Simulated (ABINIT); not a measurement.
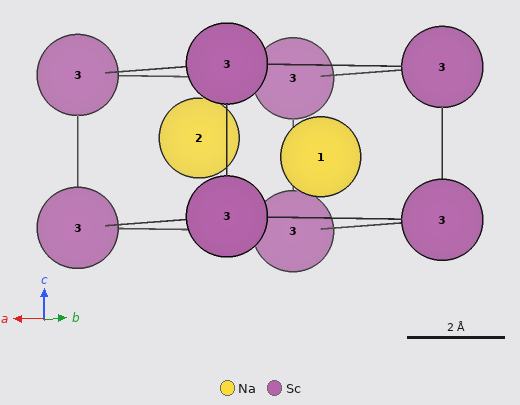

Figure 1. The input geometry (spheres-only view of the cell of the calculation, seen at an oblique angle; atoms are numbered from 1 in the order of the input). An atom can appear more than once, as a periodic image.

# Run report: Na2Sc, geometry relaxation (part 1 of 3)

System: Na2Sc (P-3m1, 3 atoms in the cell).
Method: Kohn-Sham DFT of a periodic cell, BLYP, JTH PAW PBE v2.0 (ABINIT 10.8.3).

The structure was made by swapping elements on the sites of another compound; it need not be a known phase. The run did not end well.

### Input
```
# Pseudopotentials
pp_dirpath "./"
pseudos "Na.GGA_PBE-JTH.xml, Sc.GGA_PBE-JTH.xml"

# Structure
acell 4.59480145 4.5948014466 3.19116777 Angstrom
rprim
     1.0000000000     0.0000000000     0.0000000000
    -0.4999999993     0.8660254042     0.0000000000
     0.0000000000     0.0000000000     1.0000000000
ntypat 2
znucl 11 21
natom 3
typat 1 1 2
chkprim 0
chksymtnons 0
tolsym 1.0e-6
xred
            1/3            2/3   0.4300000100
            2/3            1/3   0.5699999900
            0.0            0.0            0.0

# Plane-wave basis
ecut 40.0
pawecutdg 62.0
pawxcdev 0
ecutsm 0.5

# k points
kptopt 1
ngkpt 5 5 6
nshiftk 1
shiftk 0.0 0.0 0.0

# Exchange and correlation
ixc -106131

# Bands and occupations
nband 19
occopt 3
tsmear 0.05 eV

# SCF cycle
nstep 80
tolvrs 1.0e-10

# Output
iomode 3
prteig 0
prtebands 0
prtwf 0
prtden 0

# Relaxation
ionmov 2
optcell 2
ntime 50
tolmxf 2.0e-5
dilatmx 1.08
```

Run on 1 thread of Arm Neoverse V1, 24 GiB of memory available, shared host.

Launched with:
```bash
abinit run.abi > log 2>&1
```

### Log
```
.Version 10.8.3 of ABINIT
 Symmetries : space group P-3 m 1 (#164); Bravais hP (primitive hexag.)
================================================================================
 Values of the parameters that define the memory need of the present run
     intxc =       0    ionmov =       2      iscf =      17    lmnmax =      18
     lnmax =       6     mgfft =      54  mpssoang =       3    mqgrid =    3001
     natom =       3  nloc_mem =       2    nspden =       1   nspinor =       1
    nsppol =       1      nsym =      12    n1xccc =       1    ntypat =       2
    occopt =       3   xclevel =       2
       mpw =        6021          nfft =      116640          nkpt =          24
 PAW method is used; the additional fine FFT grid is defined by:
   mgfftf=        72    nfftf =    248832
================================================================================
================================================================================

--------------------------------------------------------------------------------
------------- Echo of variables that govern the present computation ------------
--------------------------------------------------------------------------------
 -outvars: echo values of preprocessed input variables --------
            acell      8.6829163434E+00  8.6829163370E+00  6.0304331071E+00 Bohr
              amu      2.29897680E+01  4.49559100E+01
          chkprim           0
      chksymtnons           0
          dilatmx      1.08000000E+00
             ecut      4.00000000E+01 Hartree
           ecutsm      5.00000000E-01 Hartree
           ionmov           2
              ixc     -106131
         kptrlatt        5    0    0      0    5    0      0    0    6
          kptrlen      3.61825986E+01
            natom           3
            nband          19
            ngfft          54      54      40
          ngfftdg          72      72      48
             nkpt          24
            nstep          80
             nsym          12
            ntime          50
           ntypat           2
           occopt           3
          optcell           2
        pawecutdg      6.20000000E+01 Hartree
         pawxcdev           0
           prtden           0
        prtebands           0
           prteig           0
            prtwf           0
            rprim      1.0000000000E+00  0.0000000000E+00  0.0000000000E+00
                      -4.9999999930E-01  8.6602540420E-01  0.0000000000E+00
                       0.0000000000E+00  0.0000000000E+00  1.0000000000E+00
          spgroup         164
           tolmxf      2.00000000E-05
           tolsym      1.00000000E-06
           tolvrs      1.00000000E-10
           tsmear      1.83746611E-03 Hartree
            typat      1  1  2
           useylm           1
           xangst      3.2775735167E-09  2.6528098533E+00  1.3722021730E+00
                       2.2974007266E+00  1.3264049267E+00  1.8189655970E+00
                       0.0000000000E+00  0.0000000000E+00  0.0000000000E+00
            xcart      6.1937163041E-09  5.0130840869E+00  2.5930862964E+00
                       4.3414581748E+00  2.5065420435E+00  3.4373468108E+00
                       0.0000000000E+00  0.0000000000E+00  0.0000000000E+00
             xred      3.3333333333E-01  6.6666666667E-01  4.3000001000E-01
                       6.6666666667E-01  3.3333333333E-01  5.6999999000E-01
                       0.0000000000E+00  0.0000000000E+00  0.0000000000E+00
            znucl       11.00000   21.00000

================================================================================

 chkinp: Checking input parameters for consistency.

================================================================================
== DATASET  1 ==================================================================

--- !DatasetInfo
iteration_state: {dtset: 1, }
dimensions: {natom: 3, nkpt: 24, mband: 19, nsppol: 1, nspinor: 1, nspden: 1, mpw: 6021, }
cutoff_energies: {ecut:  40.0, pawecutdg:  62.0, }
electrons: {nelect:   2.90000000E+01, charge:   0.00000000E+00, occopt:   3.00000000E+00, tsmear:   1.83746611E-03, }
meta: {optdriver: 0, ionmov: 2, optcell: 2, iscf: 17, paral_kgb: 0, }
...

 Real(R)+Recip(G) space primitive vectors, cartesian coordinates (Bohr,Bohr^-1):
 R(1)=  8.6829163  0.0000000  0.0000000  G(1)=  0.1151687  0.0664927  0.0000000
 R(2)= -4.3414582  7.5196261  0.0000000  G(2)=  0.0000000  0.1329853  0.0000000
 R(3)=  0.0000000  0.0000000  6.0304331  G(3)=  0.0000000  0.0000000  0.1658256
 Unit cell volume ucvol=  3.9374075E+02 bohr^3
 Angles (23,13,12)=  9.00000000E+01  9.00000000E+01  1.20000000E+02 degrees

 Coarse grid specifications (used for wave-functions):

 getcut: wavevector=  0.0000  0.0000  0.0000  ngfft=  54  54  40
         ecut(hartree)=     46.656   => boxcut(ratio)=   2.02306

 Fine grid specifications (used for densities):

 getcut: wavevector=  0.0000  0.0000  0.0000  ngfft=  72  72  48
         ecut(hartree)=     72.317   => boxcut(ratio)=   2.07926

--- Pseudopotential description ------------------------------------------------
- pspini: atom type   1  psp file is ./Na.GGA_PBE-JTH.xml
 Pseudopotential format is: paw10
 basis_size (lnmax)=  4 (lmn_size=  8), orbitals=   0   0   1   1
 Spheres core radius: rc_sph= 1.60198715
 Shapefunction is SIN type: shapef(r)=[sin(pi*r/rshp)/(pi*r/rshp)]**2
 Radius for shape functions =  1.40530451
 Compensation charge density is not taken into account in XC energy/potential

- pspini: atom type   2  psp file is ./Sc.GGA_PBE-JTH.xml
 Pseudopotential format is: paw10
 basis_size (lnmax)=  6 (lmn_size= 18), orbitals=   0   0   1   1   2   2
 Spheres core radius: rc_sph= 2.41050872
 Shapefunction is BESSEL type: shapef(r,l)=aa(1,l)*jl(q(1,l)*r)+aa(2,l)*jl(q(2,l)*r)
 Radius for shape functions =  2.10063212
 Compensation charge density is not taken into account in XC energy/potential

   1.50490708E+03                                ecore*ucvol(ha*bohr**3)
--------------------------------------------------------------------------------

================================================================================

=== [ionmov= 2] Broyden-Fletcher-Goldfarb-Shanno method (forces)
================================================================================

--- Iteration: ( 1/50) Internal Cycle: (1/1)
--------------------------------------------------------------------------------

---SELF-CONSISTENT-FIELD CONVERGENCE--------------------------------------------

--- !BeginCycle
iteration_state: {dtset: 1, itime: 1, icycle: 1, }
solver: {iscf: 17, nstep: 80, nline: 4, wfoptalg: 10, }
tolerances: {tolvrs: 1.00E-10, }
...

     iter   Etot(hartree)      deltaE(h)  residm     nres2
 ETOT  1  -139.25371612980    -1.393E+02 7.817E+00 2.727E+02
 ETOT  2  -143.67556896162    -4.422E+00 6.523E-01 3.110E+02
 ETOT  3  -143.35056882452     3.250E-01 2.403E-01 1.006E+02
 ETOT  4  -143.21480714668     1.358E-01 1.168E-01 2.473E+01
 ETOT  5  -143.19910704689     1.570E-02 1.595E-02 1.478E+01
 ETOT  6  -143.18215991464     1.695E-02 1.020E-01 5.277E+00
 ETOT  7  -143.17562804132     6.532E-03 1.640E-02 4.498E-01
 ETOT  8  -143.17580050336    -1.725E-04 8.029E-03 4.829E-01
 ETOT  9  -143.17510683182     6.937E-04 4.116E-03 4.175E-02
 ETOT 10  -143.17514143949    -3.461E-05 5.976E-04 5.811E-02
 ETOT 11  -143.17509154470     4.989E-05 1.593E-04 4.190E-03
 ETOT 12  -143.17509038748     1.157E-06 6.524E-04 2.047E-03
 ETOT 13  -143.17508792869     2.459E-06 1.018E-04 8.567E-05
 ETOT 14  -143.17508796337    -3.468E-08 2.777E-04 4.468E-05
 ETOT 15  -143.17508790006     6.331E-08 8.236E-05 9.523E-07
 ETOT 16  -143.17508790173    -1.675E-09 1.765E-04 2.412E-07
 ETOT 17  -143.17508790148     2.555E-10 7.347E-05 6.229E-09
 ETOT 18  -143.17508790149    -1.060E-11 1.553E-04 8.617E-10
 ETOT 19  -143.17508790149    -1.251E-12 5.490E-05 8.486E-11

 At SCF step   19       nres2   =  8.49E-11 < tolvrs=  1.00E-10 =>converged.

 Cartesian components of stress tensor (hartree/bohr^3)
  sigma(1 1)= -7.08637218E-04  sigma(3 2)=  0.00000000E+00
  sigma(2 2)= -7.08637213E-04  sigma(3 1)=  0.00000000E+00
  sigma(3 3)= -4.36577882E-04  sigma(2 1)= -1.11176785E-11

--- !ResultsGS
iteration_state: {dtset: 1, itime: 1, icycle: 1, }
comment   : Summary of ground state results
lattice_vectors:
- [  8.6829163,   0.0000000,   0.0000000, ]
- [ -4.3414582,   7.5196261,   0.0000000, ]
- [  0.0000000,   0.0000000,   6.0304331, ]
lattice_lengths: [   8.68292,    8.68292,    6.03043, ]
lattice_angles: [ 90.000,  90.000, 120.000, ] # degrees, (23, 13, 12)
lattice_volume:   3.9374075E+02
convergence: {deltae: -1.251E-12, res2:  8.486E-11, residm:  5.490E-05, diffor: null, }
etotal    :  -1.43175088E+02
entropy   :   0.00000000E+00
fermie    :   1.72015622E-01
cartesian_stress_tensor: # hartree/bohr^3
- [ -7.08637218E-04,  -1.11176785E-11,   0.00000000E+00, ]
- [ -1.11176785E-11,  -7.08637213E-04,   0.00000000E+00, ]
- [  0.00000000E+00,   0.00000000E+00,  -4.36577882E-04, ]
pressure_GPa:   1.8181E+01
xred      :
- [  3.3333E-01,   6.6667E-01,   4.3000E-01, Na]
- [  6.6667E-01,   3.3333E-01,   5.7000E-01, Na]
- [  0.0000E+00,   0.0000E+00,   0.0000E+00, Sc]
cartesian_forces: # hartree/bohr
- [  5.95408112E-27,  -4.20149931E-27,   8.48102492E-04, ]
- [ -1.98469371E-27,   3.81954485E-28,  -8.48102492E-04, ]
- [ -3.96938741E-27,   3.81954483E-27,  -0.00000000E+00, ]
force_length_stats: {min:   5.50862588E-27, max:   8.48102492E-04, mean:   5.65401661E-04, }
...

 Integrated electronic density in atomic spheres:
 ------------------------------------------------
 Atom  Sphere_radius  Integrated_density
    1        1.60199          7.65413286
    2        1.60199          7.65413286
    3        2.41051          9.23661896

---OUTPUT-----------------------------------------------------------------------

 Cartesian coordinates (xcart) [bohr]
  6.19371630406549E-09  5.01308408692283E+00  2.59308629636760E+00
  4.34145817480884E+00  2.50654204346142E+00  3.43734681075628E+00
  0.00000000000000E+00  0.00000000000000E+00  0.00000000000000E+00
 Reduced coordinates (xred)
  3.33333333333333E-01  6.66666666666667E-01  4.30000010000000E-01
  6.66666666666667E-01  3.33333333333333E-01  5.69999990000000E-01
  0.00000000000000E+00  0.00000000000000E+00  0.00000000000000E+00
 Cartesian forces (fcart) [Ha/bohr]; max,rms= 8.48102E-04 3.99799E-04 (free atoms)
  5.95408112203206E-27 -4.20149931116064E-27  8.48102491990764E-04
 -1.98469370734402E-27  3.81954484616138E-28 -8.48102491990764E-04
 -3.96938741468804E-27  3.81954482654450E-27 -0.00000000000000E+00
 Gradient of E wrt nuclear positions in reduced coordinates (gred)
 -5.16987882845642E-26  5.74430980939603E-26 -5.11442534593536E-03
  1.72329294281881E-26 -1.14886196187921E-26  5.11442534593536E-03
  3.44658588563762E-26 -4.59544784751682E-26 -0.00000000000000E+00
 Scale of Primitive Cell (acell) [bohr]
  8.68291634342396E+00  8.68291633699889E+00  6.03043310712388E+00
 Real space primitive translations (rprimd) [bohr]
  8.68291634342396E+00  0.00000000000000E+00  0.00000000000000E+00
 -4.34145816242140E+00  7.51962613038425E+00  0.00000000000000E+00
  0.00000000000000E+00  0.00000000000000E+00  6.03043310712388E+00
 Unitary Cell Volume (ucvol) [Bohr^3]=  3.93740754836031E+02
 Angles (23,13,12)= [degrees]
  9.00000000000000E+01  9.00000000000000E+01  1.19999999953361E+02
 Lengths [Bohr]
  8.68291634342396E+00  8.68291633708474E+00  6.03043310712388E+00
 Stress tensor in cartesian coordinates (strten) [Ha/bohr^3]
 -7.08637217809258E-04 -1.11176784944864E-11  0.00000000000000E+00
 -1.11176784944864E-11 -7.08637213127937E-04  0.00000000000000E+00
  0.00000000000000E+00  0.00000000000000E+00 -4.36577882291195E-04
 Total energy (etotal) [Ha]= -1.43175087901489E+02

--- Iteration: ( 2/50) Internal Cycle: (1/1)
--------------------------------------------------------------------------------

---SELF-CONSISTENT-FIELD CONVERGENCE--------------------------------------------

--- !BeginCycle
iteration_state: {dtset: 1, itime: 2, icycle: 1, }
solver: {iscf: 17, nstep: 80, nline: 4, wfoptalg: 10, }
tolerances: {tolvrs: 1.00E-10, }
...

     iter   Etot(hartree)      deltaE(h)  residm     nres2
 ETOT  1  -143.28522955077    -1.433E+02 9.494E-03 5.501E+01
 ETOT  2  -143.19848469588     8.674E-02 2.441E-03 1.229E+01
 ETOT  3  -143.18954188944     8.943E-03 2.681E-03 1.134E+00
 ETOT  4  -143.18822125627     1.321E-03 1.701E-04 1.475E-01
 ETOT  5  -143.18800374728     2.175E-04 5.234E-05 1.993E-02
 ETOT  6  -143.18801892096    -1.517E-05 6.278E-05 2.652E-03
 ETOT  7  -143.18802340081    -4.480E-06 1.477E-05 1.947E-04
 ETOT  8  -143.18802358792    -1.871E-07 4.984E-05 2.609E-05
 ETOT  9  -143.18802363631    -4.839E-08 1.346E-05 3.566E-06
 ETOT 10  -143.18802363631    -3.354E-12 4.145E-05 5.216E-07
 ETOT 11  -143.18802363672    -4.149E-10 1.175E-05 3.662E-08
 ETOT 12  -143.18802363675    -2.441E-11 3.399E-05 1.260E-09
 ETOT 13  -143.18802363675    -4.775E-12 1.015E-05 1.919E-10
 ETOT 14  -143.18802363675    -8.242E-13 2.771E-05 1.369E-11

 At SCF step   14       nres2   =  1.37E-11 < tolvrs=  1.00E-10 =>converged.

 Cartesian components of stress tensor (hartree/bohr^3)
  sigma(1 1)= -5.81075099E-04  sigma(3 2)=  0.00000000E+00
  sigma(2 2)= -5.81075095E-04  sigma(3 1)=  0.00000000E+00
  sigma(3 3)= -3.19873802E-04  sigma(2 1)= -1.00241759E-11

--- !ResultsGS
iteration_state: {dtset: 1, itime: 2, icycle: 1, }
comment   : Summary of ground state results
lattice_vectors:
- [  8.8675075,   0.0000000,   0.0000000, ]
- [ -4.4337537,   7.6794867,   0.0000000, ]
- [  0.0000000,   0.0000000,   6.1094157, ]
lattice_lengths: [   8.86751,    8.86751,    6.10942, ]
lattice_angles: [ 90.000,  90.000, 120.000, ] # degrees, (23, 13, 12)
lattice_volume:   4.1603842E+02
convergence: {deltae: -8.242E-13, res2:  1.369E-11, residm:  2.771E-05, diffor: null, }
etotal    :  -1.43188024E+02
entropy   :   0.00000000E+00
fermie    :   1.58197865E-01
cartesian_stress_tensor: # hartree/bohr^3
- [ -5.81075099E-04,  -1.00241759E-11,   0.00000000E+00, ]
- [ -1.00241759E-11,  -5.81075095E-04,   0.00000000E+00, ]
- [  0.00000000E+00,   0.00000000E+00,  -3.19873802E-04, ]
pressure_GPa:   1.4534E+01
xred      :
- [  3.3333E-01,   6.6667E-01,   4.3014E-01, Na]
- [  6.6667E-01,   3.3333E-01,   5.6986E-01, Na]
- [ -2.0318E-28,   5.0794E-28,   0.0000E+00, Sc]
cartesian_forces: # hartree/bohr
- [  6.47793061E-28,  -6.35805947E-27,   1.06758005E-03, ]
- [ -1.29558612E-27,   5.98405597E-27,  -1.06758005E-03, ]
- [  6.47793061E-28,   3.74003497E-28,   7.22801448E-20, ]
force_length_stats: {min:   7.22801448E-20, max:   1.06758005E-03, mean:   7.11720035E-04, }
...

 Integrated electronic density in atomic spheres:
 ------------------------------------------------
 Atom  Sphere_radius  Integrated_density
    1        1.60199          7.64595644
    2        1.60199          7.64595644
    3        2.41051          9.20517216

---OUTPUT-----------------------------------------------------------------------

 Cartesian coordinates (xcart) [bohr]
  6.32539022142091E-09  5.11965782537084E+00  2.62790803045928E+00
  4.43375373977093E+00  2.55982891268542E+00  3.48150768812080E+00
 -4.05377308402786E-27  3.90074497485170E-27  0.00000000000000E+00
 Reduced coordinates (xred)
  3.33333333333333E-01  6.66666666666667E-01  4.30140647078121E-01
  6.66666666666667E-01  3.33333333333333E-01  5.69859352921879E-01
 -2.03177379036054E-28  5.07943448293397E-28  0.00000000000000E+00
 Cartesian forces (fcart) [Ha/bohr]; max,rms= 1.06758E-03 5.03262E-04 (free atoms)
  6.47793060986552E-28 -6.35805947083007E-27  1.06758005251975E-03
 -1.29558612197310E-27  5.98405597339339E-27 -1.06758005251975E-03
  6.47793060986552E-28  3.74003497436687E-28  7.22801448323670E-20
 Gradient of E wrt nuclear positions in reduced coordinates (gred)
 -5.74430980939603E-27  5.16987882845642E-26 -6.52229035370672E-03
  1.14886196187921E-26 -5.16987882845642E-26  6.52229035370672E-03
 -5.74430980939603E-27 -6.38432042391206E-43 -4.41589452980108E-19
 Scale of Primitive Cell (acell) [bohr]
  8.86750747321648E+00  8.86750746674249E+00  6.10941571858008E+00
 Real space primitive translations (rprimd) [bohr]
  8.86750747321648E+00  0.00000000000000E+00  0.00000000000000E+00
 -4.43375372712015E+00  7.67948673805626E+00  0.00000000000000E+00
  0.00000000000000E+00  0.00000000000000E+00  6.10941571858008E+00
 Unitary Cell Volume (ucvol) [Bohr^3]=  4.16038417564270E+02
 Angles (23,13,12)= [degrees]
  9.00000000000000E+01  9.00000000000000E+01  1.19999999953361E+02
 Lengths [Bohr]
  8.86750747321648E+00  8.86750746674249E+00  6.10941571858008E+00
 Stress tensor in cartesian coordinates (strten) [Ha/bohr^3]
 -5.81075098796287E-04 -1.00241758838048E-11  0.00000000000000E+00
 -1.00241758838048E-11 -5.81075094575412E-04  0.00000000000000E+00
  0.00000000000000E+00  0.00000000000000E+00 -3.19873801635860E-04
 Total energy (etotal) [Ha]= -1.43188023636754E+02
```

Time and hardware: the BLYP cell relaxation behind this (3 atoms in its input) lasted 11 min of wall time on one thread of Arm Neoverse V1. The machine was shared with other jobs.
